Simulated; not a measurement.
PtSe2: single-point calculation

System: PtSe2 (3 atoms in the cell).
Method: DFT, LDA, plane waves, PAW, no spin polarisation.

The structure was built on a prototype by a generator. The geometry comes from this level: r2scan-rvv10. It belongs to a series of runs on one base structure; here: drawn settings.

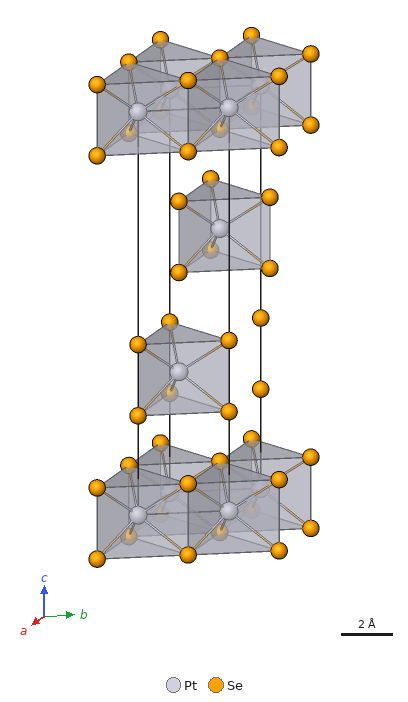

*The input geometry (polyhedral view of the cell 3 times as large as that of the calculation, set on its symmetry axes, seen slightly off an axis; polyhedra are completed across the faces of the cell). An atom can appear more than once, as a periodic image.*

Input
```yaml
crystal:
  lattice:
    - [1.8204971913, 1.0510645434, 5.4845021447]
    - [-1.8204971913, 1.0510645434, 5.4845021447]
    - [0.0, -2.1021290869, 5.4845021447]
  atoms:
    - { symbol: Pt, position: [-0.0007636735, -0.0007636735, -0.0007636735] }
    - { symbol: Se, position: [0.4219829424, 0.4219829424, 0.4219829424] }
    - { symbol: Se, position: [0.2454473977, 0.2454473977, 0.2454473977] }
kpoints:
  mp_grid: { grid: [4, 4, 4] }
hamiltonian:
  xc: lda
scf:
  occupations: { method: fermi_dirac, width: 0.02 }
output:
  optics:
    e_range: [0.5, 10]
    de: 0.1
    sigma: 0.25
    scissors: 0
    scheme: fermi_dirac
    drude_damping: 0.2
    bands: { spectra_wanted_up_to: 10 }
  write_density: true
  write_potential: true
  elf: true
  volumetric_format: npy
```

Command:
```bash
dft run input.yaml --threads 4 --pin off --max-ram 3686MiB --backend cpu --events-out ev --progress --plain --runs-dir out
```

What the program printed
```
basis.fft_grid_basis auto: the FFT boxes are laid along the combinations [[1, -1, 0], [0, 1, 0], [0, -1, 1]] of the cell's own vectors, 3.641, 5.874 and 3.641 Å long. The dense box has 25×40×25 points. Along the cell's own vectors, as sized, it would have 40×40×40, 2.56 times as many. Of the 6 symmetry operations that the crystal satisfies within crystal.symmetry.tolerance (time reversal apart; of a slab, those that keep its plane) the dense box along the cell's own vectors carries 6, and the one as laid loses 4 of those. basis.fft_grid_basis: typed keeps the cell's own vectors: state it where this run's energies or levels are differenced outside the engine with another run's, or held beside a run that keeps those vectors. Those combinations have planes normal to reciprocal vector 3, as the cell's own vectors have. Each planar average written beside output.write_density, output.write_potential has a row for each plane of the box: 25. The volumetric files lie along those combinations, not along the cell's own vectors: a cube or XSF file states them, and fields.json those of NumPy files.
Engine: dft, aarch64-unknown-linux-gnu
Pseudopotentials: kind: paw
Pseudopotential: Pt, paw, valence charge 18, recommended cutoff 420 eV (normal), Pt.paw
Pseudopotential: Se, paw, valence charge 16, recommended cutoff 420 eV (normal), Se.paw
Functional definition: SPW92
  exchange = slater_x
  correlation = pw_c
Crystal: 3 atoms, lattice volume = 62.966 Å³
Basis set: ecut = 420 eV, 1213 PW (Γ), FFT grids on a1−a2, a2, −a2+a3
Bands: 30, of which v1, the nominal top of the filled ones, is band 25 counted from 1 (24 counted from 0)
Symmetry: 6 space group operations
Space group: R3m (ITA 160), of the structure as read, at distance tolerance 4.0e-5 Å
k-points: 13 of 64 (time reversal used)
Non-local potential: Pt, projectors of the file, l = 0: 3, l = 1: 2, l = 2: 2, l = 3: 1
Non-local potential: Se, projectors of the file, l = 0: 2, l = 1: 2, l = 2: 3, l = 3: 1
PAW form: soft (Blöchl's): semilocal exchange-correlation on the pseudo side does not see the compensation charge
PAW frozen core: Pt, regenerated for the run's functional, and the local potential with it (the file was generated under x = pbe(κ = 0.804, μ = 0.2195149727645171), c = pbe(β = 0.06672455060314922))
PAW frozen core: Se, regenerated for the run's functional, and the local potential with it (the file was generated under x = pbe(κ = 0.804, μ = 0.2195149727645171), c = pbe(β = 0.06672455060314922))
PAW one-centre angular grid: Pt, 590 points (default); XC on 64 Gauss nodes
PAW one-centre angular grid: Se, 590 points (default); XC on 64 Gauss nodes
Initial density: superposition of atomic densities (neutral atoms: chi_scale 0, normalization atom), corrected by the library's trained network
Initial wavefunctions: pseudopotential atomic-orbital guess
Functional: x = slater, c = lda
SCF iter   1: F=—  HF=-23011.545605 eV  |F-HF|=—  |Δ(HF+E_count)|=         —  Δρ=6.19e-3  dr2=1.40e-2  ethr=1.77e-3  ⟨swp⟩=6.1  Hψ=1536  notcnv=0
preconditioner: auto → LDOS  [insulator: Δε(μ)=0.195 eV  Ē_g=9.479 eV  σ=0.020 eV  W_gap=0.50  n_scr=22 (ndim 8)  ℏωp=21.9 eV  f_vac=0.030  D(μ)=2.35/eV (n_scr^D=22)  ε∞_Penn≈6.4  β→1.0]
SCF iter   2: F=—  HF=-23011.545043 eV  |F-HF|=—  |Δ(HF+E_count)|=   5.62e-4  Δρ=1.34e-3  dr2=1.25e-3  ethr=2.80e-5  ⟨swp⟩=2.5  Hψ=839  notcnv=0  defer=7
SCF iter   3: F=—  HF=-23011.544729 eV  |F-HF|=—  |Δ(HF+E_count)|=   3.14e-4  Δρ=6.57e-4  dr2=5.02e-4  ethr=2.50e-6  ⟨swp⟩=2.0  Hψ=698  notcnv=0  defer=7
SCF iter   4: F=—  HF=-23011.544538 eV  |F-HF|=—  |Δ(HF+E_count)|=   1.91e-4  Δρ=2.51e-4  dr2=3.43e-5  ethr=1.00e-6  ⟨swp⟩=2.0  Hψ=662  notcnv=0  defer=7
SCF iter   5: F=—  HF=-23011.544529 eV  |F-HF|=—  |Δ(HF+E_count)|=   8.91e-6  Δρ=6.42e-5  dr2=4.09e-6  ethr=6.85e-8  ⟨swp⟩=2.0  Hψ=651  notcnv=0  defer=7
SCF iter   6: F=—  HF=-23011.544532 eV  |F-HF|=—  |Δ(HF+E_count)|=   2.29e-6  Δρ=1.39e-5  dr2=2.12e-7  ethr=8.18e-9  ⟨swp⟩=2.0  Hψ=491  notcnv=0  defer=7
SCF iter   7: F=—  HF=-23011.544532 eV  |F-HF|=—  |Δ(HF+E_count)|=   4.67e-8  Δρ=4.72e-6  dr2=1.93e-8  ethr=4.25e-10  ⟨swp⟩=2.2  Hψ=658  notcnv=0  defer=7
SCF iter   8: F=—  HF=-23011.544532 eV  |F-HF|=—  |Δ(HF+E_count)|=   4.56e-9  Δρ=9.13e-7  dr2=3.96e-10  ethr=3.86e-11  ⟨swp⟩=2.0  Hψ=503  notcnv=0  defer=7
SCF iter   9: F=—  HF=-23011.544532 eV  |F-HF|=—  |Δ(HF+E_count)|=  5.09e-11  Δρ=2.29e-7  dr2=6.55e-11  ethr=1.00e-12  ⟨swp⟩=2.6  Hψ=662  notcnv=0  defer=7
SCF iter  10: F=-23011.544532 eV  HF=-23011.544532 eV  |F-HF|=0.00e0  |Δ(HF+E_count)|=  1.46e-11  Δρ=6.29e-8  dr2=1.06e-12  ethr=1.00e-12  ⟨swp⟩=3.5  Hψ=1167  notcnv=0
SCF 1 converged in 10 iterations: F = -23011.544532 eV  dr2 = 1.06e-12
  greatest PAW one-centre occupation: 1.000 electrons in one spin orbital (limit 2), on the Se atom at site 2 (counted from 0), in its partial waves of l = 2
```

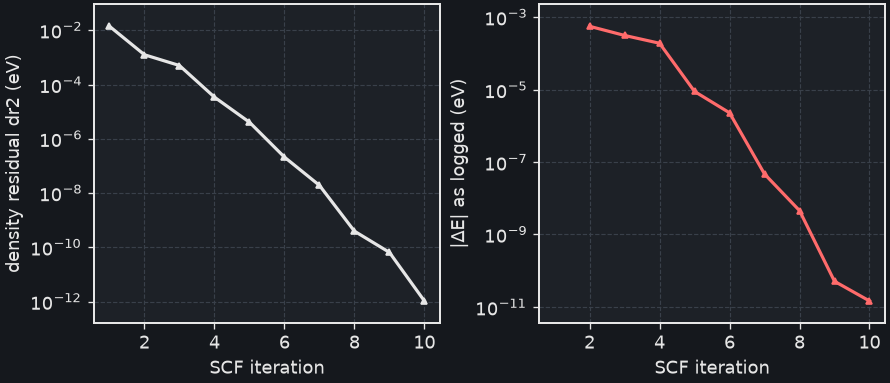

*Convergence of the self-consistent field: density residual dr2 and size of the energy change against the SCF iteration.*

The residual falls at every step.

```
NSCF: frozen V_eff on 13 k-points
Optics k sum: 0 of 13 k-points
Optics k sum: 1 of 13 k-points
Optics k sum: 2 of 13 k-points
Optics k sum: 3 of 13 k-points
Optics k sum: 4 of 13 k-points
Optics k sum: 5 of 13 k-points
Optics k sum: 6 of 13 k-points
Optics k sum: 7 of 13 k-points
Optics k sum: 8 of 13 k-points
Optics k sum: 9 of 13 k-points
Optics k sum: 10 of 13 k-points
Optics k sum: 11 of 13 k-points
Optics k sum: 12 of 13 k-points
Optics k sum: 13 of 13 k-points
Optics k sum: 0 of 13 k-points
Optics k sum: 1 of 13 k-points
Optics k sum: 2 of 13 k-points
Optics k sum: 3 of 13 k-points
Optics k sum: 4 of 13 k-points
Optics k sum: 5 of 13 k-points
Optics k sum: 6 of 13 k-points
Optics k sum: 7 of 13 k-points
Optics k sum: 8 of 13 k-points
Optics k sum: 9 of 13 k-points
Optics k sum: 10 of 13 k-points
Optics k sum: 11 of 13 k-points
Optics k sum: 12 of 13 k-points
Optics k sum: 13 of 13 k-points
Optics k sum: 0 of 13 k-points
Optics k sum: 1 of 13 k-points
Optics k sum: 2 of 13 k-points
Optics k sum: 3 of 13 k-points
Optics k sum: 4 of 13 k-points
Optics k sum: 5 of 13 k-points
Optics k sum: 6 of 13 k-points
Optics k sum: 7 of 13 k-points
Optics k sum: 8 of 13 k-points
Optics k sum: 9 of 13 k-points
Optics k sum: 10 of 13 k-points
Optics k sum: 11 of 13 k-points
Optics k sum: 12 of 13 k-points
Optics k sum: 13 of 13 k-points
Optics k sum: 0 of 13 k-points
Optics k sum: 1 of 13 k-points
Optics k sum: 2 of 13 k-points
Optics k sum: 3 of 13 k-points
Optics k sum: 4 of 13 k-points
Optics k sum: 5 of 13 k-points
Optics k sum: 6 of 13 k-points
Optics k sum: 7 of 13 k-points
Optics k sum: 8 of 13 k-points
Optics k sum: 9 of 13 k-points
Optics k sum: 10 of 13 k-points
Optics k sum: 11 of 13 k-points
Optics k sum: 12 of 13 k-points
Optics k sum: 13 of 13 k-points
Optics k sum: 0 of 13 k-points
Optics k sum: 1 of 13 k-points
Optics k sum: 2 of 13 k-points
Optics k sum: 3 of 13 k-points
Optics k sum: 4 of 13 k-points
Optics k sum: 5 of 13 k-points
Optics k sum: 6 of 13 k-points
Optics k sum: 7 of 13 k-points
Optics k sum: 8 of 13 k-points
Optics k sum: 9 of 13 k-points
Optics k sum: 10 of 13 k-points
Optics k sum: 11 of 13 k-points
Optics k sum: 12 of 13 k-points
Optics k sum: 13 of 13 k-points
output.optics: what the bands over the 45 summed would add to eps1, eps2 and the energy-loss function is held between a lower and an upper bound (7 Lanczos steps). eps1, eps2 and their loss function (loss_summed_bands) are given on every row as the summed bands alone make them. Along an axis, on a row where the two bounds hold the loss function to about 1 % of the greater of itself and 0.5 % of |1/eps|, its cell (loss_completed) is given, with the completed eps1 and eps2 that it is formed of (a cell that is left empty reads nan in the table and null in the record). The two bounds hold it so along every axis on all 96 rows up to 10.000 eV. The run works to bound the rows up to 10.000 eV and no higher ones: a peak of the loss function over that energy may be left empty with no warning. To have the run work for it, set output.optics.bands.spectra_wanted_up_to to a higher energy. perfect_screening_sum, loss_f_sum_n_eff and, beside carriers, perfect_screening_limit are those of loss_summed_bands: over the bounded function the two sums would run over rows that are not all bounded, and lack what the bands left out lay past the top of the energy grid. Bounded is said of the bands left out alone, which are those that the basis at basis.ecutwfc holds: it says nothing of that cutoff, of the k-point mesh, of what the sum inside its cells errs by (eps2_relative_error), of the factors of all_electron_strengths, nor of how far the SCF is converged. The bands left out are taken at the k-points, and what their mean over the points' cells stands off that by is in neither bound: the run's estimate of it, which the test of a row counts in, is 0.11 % of |eps| at the most among the values given; where the mean stood off by over 0.5 % the points' spread read 0.1 to 3 times that
SCF converged after 10 iterations
Free energy (F): -23011.544532 eV
Harris-Foulkes:  -23011.544532 eV  (|F-HF|=0.00e0)
Internal energy: -23011.541910 eV  (E = F + TS)
E sigma→0 (E₀):  -23011.543221 eV
Entropy (-TS):   -0.002621 eV (-0.874 meV/atom)
Fermi energy:    12.307779 eV
--- Per-component energies (eV) ---
  E_band       = -1003.453243
  E_kinetic    = 874.332684
  E_local      = -6907.026725  (includes V_loc(G=0)·N_el)
  E_nonlocal   = -967.333298
  E_hartree    = 3183.855158
  E_xc         = -466.399606
  E_vxc        = -498.193892  (∫ρ·V_xc dr)
  E_paw        = -12834.242013  (= ΣΔE_a)
  E_vpaw       = 127.058700  (= ΣTr[D̂ρ^β])
  E_aug_tail   = -0.001048  (compensation charges beyond the density's cutoff)
  E_ewald      = -5899.625657
  E_core_change = 4.898594  (= ΣΔE_core)
  E_smearing   = -0.002621  (= −TS)
  E_closure    = 0.000000  (closes the sum)
  Σ components = -23011.544532   (vs F -23011.544532, Δ=0.00e0)
--- Band table (eV; the first three rows and the last of 13) ---
  k-point 0: bands = ["-86.6995", "-41.0406", "-40.7368", "-40.7368", "-36.6038", "-36.6006", "-36.6006", "-36.5894", "-36.5894", "-36.5268", "-36.5210", "-36.5210", "-36.5003", "-36.5003", "-3.3094", "-0.8168", "4.8806", "7.2687", "7.2687", "7.9094", "7.9094", "9.5605", "12.4311", "12.4311", "12.9531", "13.2154", "13.2154", "14.5845", "18.0605", "20.2485"]
  k-point 1: bands = ["-86.6994", "-41.0401", "-40.7436", "-40.7387", "-36.6036", "-36.6008", "-36.6005", "-36.5894", "-36.5890", "-36.5265", "-36.5211", "-36.5209", "-36.5002", "-36.4998", "-2.7526", "-0.7637", "5.4985", "6.5278", "7.4111", "7.7024", "7.8675", "9.0882", "10.3720", "11.3051", "12.1191", "12.8002", "13.8658", "16.4493", "18.0232", "19.3126"]
  k-point 2: bands = ["-86.6993", "-41.0396", "-40.7504", "-40.7406", "-36.6033", "-36.6010", "-36.6004", "-36.5894", "-36.5887", "-36.5263", "-36.5212", "-36.5208", "-36.5002", "-36.4994", "-2.0389", "-0.7255", "5.2193", "6.2855", "7.0211", "7.4204", "8.8001", "9.3018", "9.8947", "10.1836", "10.8769", "12.9561", "13.2958", "15.6381", "17.3858", "18.3994"]
  k-point 12: bands = ["-86.6995", "-41.0406", "-40.7368", "-40.7368", "-36.6038", "-36.6007", "-36.6007", "-36.5894", "-36.5894", "-36.5268", "-36.5210", "-36.5210", "-36.5002", "-36.5002", "-2.7337", "-1.8815", "6.7372", "7.2147", "7.2147", "7.9654", "7.9654", "9.4708", "10.1932", "12.6986", "12.6986", "12.9754", "12.9754", "15.4862", "18.3012", "19.7523"]
```

File rho_z.tsv
```
# z_ang	rho[e/angstrom^3]
# format = dft-planar-average/11
# lattice	1.820497191	1.051064543	5.484502145
# lattice	-1.820497191	1.051064543	5.484502145
# lattice	0.000000000	-2.102129087	5.484502145
# sites	3
# site	78	0.000000000	0.000000000	-0.012565107
# site	34	0.000000000	-0.000000000	6.943099058
# site	34	0.000000000	-0.000000000	4.038470337
0.000000	9.093593e-1
0.234942	9.361734e-1
0.469885	9.500042e-1
0.704827	9.932741e-1
0.939770	1.100675e0
1.174712	1.246807e0
1.409654	1.336014e0
1.644597	1.309285e0
1.879539	1.237433e0
2.114482	1.220490e0
2.349424	1.227484e0
2.584367	1.134492e0
2.819309	9.057392e-1
3.054251	6.363374e-1
3.289194	4.255965e-1
3.524136	2.989555e-1
3.759079	2.365448e-1
3.994021	2.150664e-1
4.228963	2.249605e-1
4.463906	2.701124e-1
4.698848	3.563658e-1
4.933791	4.772279e-1
5.168733	6.137685e-1
5.403675	7.436014e-1
5.638618	8.461359e-1
```

File v_z.tsv
```
# z_ang	v_es[eV]	v_tot[eV]
# format = dft-planar-average/11
# xc	lda
# density_cutoff_ev	1680
# datasets	Pt=:simpson_from_first_knot:soft:shift=-1952590	Se=:simpson_from_first_knot:soft:shift=-2261459
# lattice	1.820497191	1.051064543	5.484502145
# lattice	-1.820497191	1.051064543	5.484502145
# lattice	0.000000000	-2.102129087	5.484502145
# sites	3
# site	78	0.000000000	0.000000000	-0.012565107
# site	34	0.000000000	-0.000000000	6.943099058
# site	34	0.000000000	-0.000000000	4.038470337
0.000000	4.116645e0	-7.602316e0
0.234942	3.468342e0	-8.606154e0
0.469885	3.339123e0	-9.014119e0
0.704827	3.556350e0	-8.992721e0
0.939770	3.952034e0	-8.704967e0
1.174712	4.548484e0	-8.126993e0
1.409654	5.330322e0	-7.281051e0
1.644597	6.118371e0	-6.356012e0
1.879539	6.737956e0	-5.529911e0
2.114482	7.219432e0	-4.771354e0
2.349424	7.710894e0	-3.934230e0
2.584367	8.324344e0	-2.914524e0
2.819309	9.124565e0	-1.660001e0
3.054251	1.004705e1	-2.590924e-1
3.289194	1.089142e1	1.044192e0
3.524136	1.154612e1	2.087185e0
3.759079	1.210332e1	2.922943e0
3.994021	1.254552e1	3.510943e0
4.228963	1.257542e1	3.540248e0
4.463906	1.194273e1	2.756076e0
4.698848	1.077052e1	1.293247e0
4.933791	9.357468e0	-5.200159e-1
5.168733	7.908608e0	-2.435363e0
5.403675	6.522477e0	-4.307583e0
5.638618	5.211387e0	-6.086298e0
```

File optics_head.txt
```
# E[eV]	eps2_interband_xx	eps2_interband_yy	eps2_interband_zz	eps2_interband_xy	eps2_interband_xz	eps2_interband_yz	eps1_interband_xx	eps1_interband_yy	eps1_interband_zz	eps1_interband_xy	eps1_interband_xz	eps1_interband_yz	eps2_xx	eps2_yy	eps2_zz	eps2_xy	eps2_xz	eps2_yz	eps1_xx	eps1_yy	eps1_zz	eps1
# format = dft-optics/6
# intraband_term = drude
# n_periodic_directions = 3
# eps1_interband_at_0(xx yy zz xy xz yz) = 55.873620 55.873620 38.410190 0.000000 0.000000 0.000000
# eps1_interband_at_0_completed(xx yy zz) = 56.027425 56.027425 38.560956
# k_sum = mesh_cells
# eps2_relative_error = 0.0034
# drude_weight_relative_error = 0.0500
# eps1_interband_at_0_relative_error = 0.0500
# f_sum_interband_n_eff(xx yy zz) = 20.840930 20.840930 20.935660
# f_sum_interband_n_eff_momentum_only(xx yy zz) = 17.755398 17.755398 17.629686
# fermi_ev = 12.386150
# fermi_mp_grid = 4 4 4
# fermi_mp_shift = 0 0 0
# occupation_method = fermi_dirac
# smearing_width_ev = 2e-2
# drude_damping_ev = 2e-1
# drude_plasma_energy_squared_ev2(xx yy zz xy xz yz) = 13.861834 13.861834 15.477446 0.000000 0.000000 -0.000000
# drude_plasma_energy_ev(xx yy zz) = 3.723148 3.723148 3.934139
# f_sum_intraband_n_eff(xx yy zz) = 0.633015 0.633015 0.706794
# unresolved_interband_energy_squared_ev2(xx yy zz xy xz yz) = 0.000000 0.000000 0.000000 0.000000 0.000000 0.000000
# f_sum_unresolved_interband_n_eff(xx yy zz) = 0.000000 0.000000 0.000000
# f_sum_n_eff(xx yy zz) = 21.473945 21.473945 21.642454 of n_electrons = 50.000000
# loss_f_sum_n_eff(xx yy zz) = 21.469955 21.469955 21.638346
# perfect_screening_sum(xx yy zz) = 1.000000 1.000000 1.000000
# perfect_screening_sum_on_rows(xx yy zz) = 0.999994 0.999994 0.999996
# perfect_screening_limit(xx yy zz) = 1.000000 1.000000 1.000000
# the maxima of the summed bands' own loss function (the loss_summed_bands columns) are measured between the rows too: peak_sampling_summed_bands says what part of their heights the rows count for, and missed_extrema_summed_bands lists those of which they count for under four fifths, the half width
# peak_sampling_summed_bands_xx(least_part_sampled least_sampled_at_ev n_extrema n_missed) = 9.981520e-1 4.032458291997862 3 0
# peak_sampling_summed_bands_yy(least_part_sampled least_sampled_at_ev n_extrema n_missed) = 9.981520e-1 4.03245829199786 3 0
# peak_sampling_summed_bands_zz(least_part_sampled least_sampled_at_ev n_extrema n_missed) = 9.984073e-1 3.646057644684625 3 0
# peak_sampling_completed and missed_extrema_completed say the same of the loss function that is bounded in the bands left out (the loss_completed columns), of its maxima between two points that are bounded alone
# peak_sampling_completed_xx(least_part_sampled least_sampled_at_ev n_extrema n_missed) = 9.992491e-1 4.020588100954762 3 0
# peak_sampling_completed_yy(least_part_sampled least_sampled_at_ev n_extrema n_missed) = 9.992491e-1 4.0205881009547575 3 0
# peak_sampling_completed_zz(least_part_sampled least_sampled_at_ev n_extrema n_missed) = 9.990122e-1 3.636516007683026 3 0
# n_bands = 45
# n_bands_set_by = photon_energy
# the loss_summed_bands columns' heights are not shown to be converged in n_bands (drawn for output.optics.bands)
# valid_up_to_ev = 16.666555
# evaluated_top_ev = 126.700000
# all_electron_strengths = true
# band_completion = completed
# the eps1, eps2 and loss_summed_bands columns, and eps_inf_summed_bands or eps1_interband_at_0, are the summed bands' own on every row. eps_inf is eps_inf_completed where that is given along all three axes. loss_summed_bands is the loss function of that eps1 and eps2 (beside carriers the total's).
# response = whole
# tolerance = 0.01
# method = lanczos_chains
# lanczos_steps = 7
# chains_run = together
# ended_by = wanted_rows_settled
# boundable_up_to_ev = 16.902518
# wanted_up_to_ev = 10.000000
# the run works to bound the rows up to wanted_up_to_ev and no higher ones, so that a peak of the completed columns over that energy may read nan with no warning: a higher spectra_wanted_up_to under output.optics.bands (a deck at auto types it in the place of auto) has the run work for it too
# change_inside_cells = 0.0011 (estimated)
# the bands left out are taken at the k-points, and what their mean over the points' cells stands off that by is in neither bound: this much, as a part of |eps| at the most among the values given, which the test of a row counts in (under method = linear_solves it holds an estimate of how far a sum a
# bound_at_0(xx yy zz) = bounded bounded bounded
# rows_by_bound_xx(bounded bounds_too_wide limited_by_band_error limited_by_mesh_spread above_boundable_range not_finite) = 96 0 0 0 0 0
# rows_by_bound_yy(bounded bounds_too_wide limited_by_band_error limited_by_mesh_spread above_boundable_range not_finite) = 96 0 0 0 0 0
# rows_by_bound_zz(bounded bounds_too_wide limited_by_band_error limited_by_mesh_spread above_boundable_range not_finite) = 96 0 0 0 0 0
# bounded_ranges_ev_xx = 0.500000-10.000000
# bounded_ranges_ev_yy = 0.500000-10.000000
# bounded_ranges_ev_zz = 0.500000-10.000000
```

Summary

- outcome: converged
- space group (tolerance 0.01 Å): R3m (160)
- electrons treated: 50
- free energy: −23011.5445 eV
- Fermi energy: 12.308 eV
- band gap: none (metallic)
- hardware: 4 threads of Arm Neoverse V2, 24 GiB of memory available, shared host
- wall time: 40 s (CPU time 2.6 min)
- peak memory: 0.65 GiB

Settings chosen away from the usual ones: drawn settings. The program warns: the optical spectrum is taken on partly filled bands. Spin–orbit coupling is left out, which matters for Pt. The k-point mesh is coarse for a cell of this size, so the results may not be converged.
